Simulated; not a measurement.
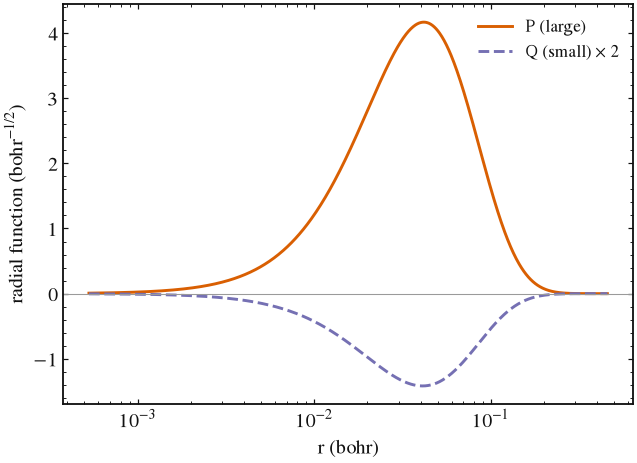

The americium ion Am⁷⁸⁺ in the configuration [Ne] 3s2 3p5 (3p1/2: 2, 3p3/2: 3). Level of theory: Dirac Kohn-Sham, LB94 model potential, spin-unpolarised, spherical densities, finite nucleus. Computed with the in-house radial solver.

```
Z 95
configuration [Ne] 3s2 3p5
relativity Dirac
functional lda,pw
spin unpolarised
j_filling energy
nucleus finite rms 5.9048 fm
c 137.035999084
```

The plot shows the large and small radial components of the 2p3/2 spinor.

Describe it and give its main numbers.

The spinor has κ = −2: the large component has l = 1 and 0 radial nodes, the small one has l = 2. The small component carries 2.8 % of the norm; ⟨r⟩ = 0.0532 bohr and the eigenvalue is −25.41 keV.

The run behind this took 0.04 s of wall time on one thread (processor not recorded).
